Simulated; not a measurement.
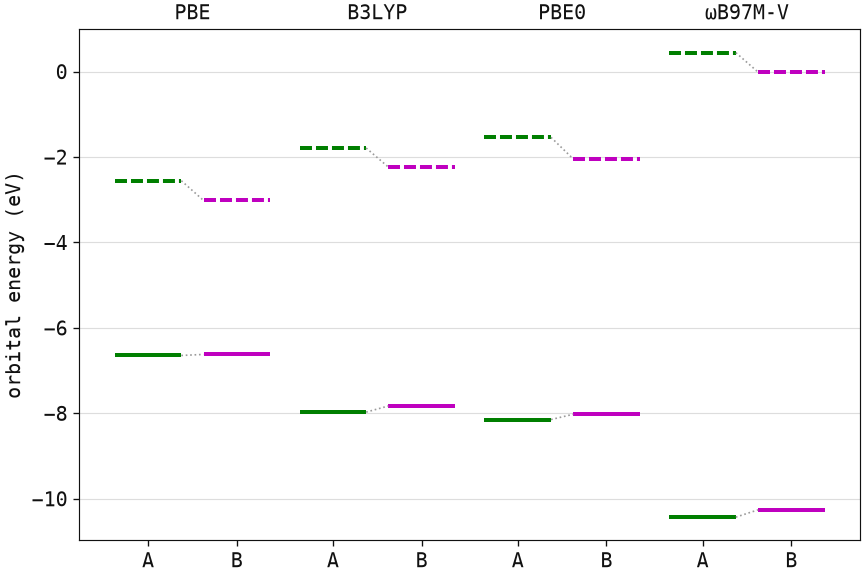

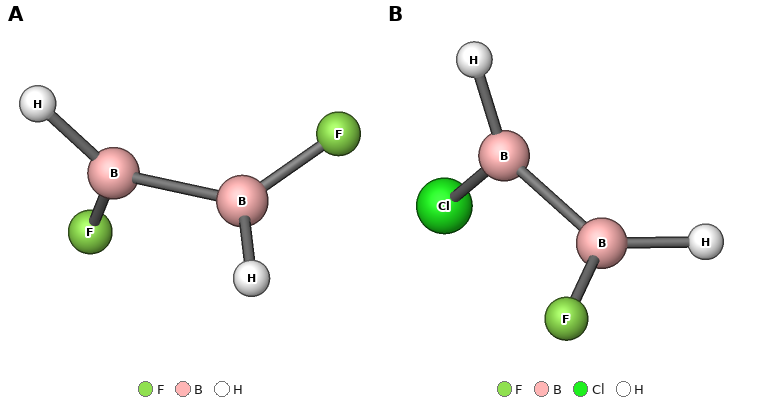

One change: A, B₂H₂F₂ (SMILES FBBF), becomes B, B₂H₂ClF (SMILES FBBCl). F on B is replaced by Cl. HOMO (solid) and LUMO (dashed) computed in def2-TZVPP at PBE0-D4/def2-TZVP geometries, both minima by their frequencies, gas phase. Empty levels above zero depend strongly on the basis.

What does the change do to HOMO and LUMO?

Answer. PBE: the HOMO rises by 0.02 eV, the LUMO falls by 0.46 eV, and the separation goes from 4.09 to 3.61 eV. B3LYP: the HOMO rises by 0.14 eV, the LUMO falls by 0.45 eV, and the separation goes from 6.18 to 5.59 eV. PBE0: the HOMO rises by 0.12 eV, the LUMO falls by 0.50 eV, and the separation goes from 6.61 to 5.98 eV. ωB97M-V: the HOMO rises by 0.17 eV, the LUMO falls by 0.45 eV, and the separation goes from 10.87 to 10.25 eV.

Do the functionals agree on the effect?

Answer. They agree on the direction for both levels; the HOMO shift lies between 0.02 and 0.17 eV and the LUMO shift between −0.50 and −0.45 eV, while the separations themselves differ by up to 6.8 eV between functionals.

Note: one conformer of each flexible molecule.
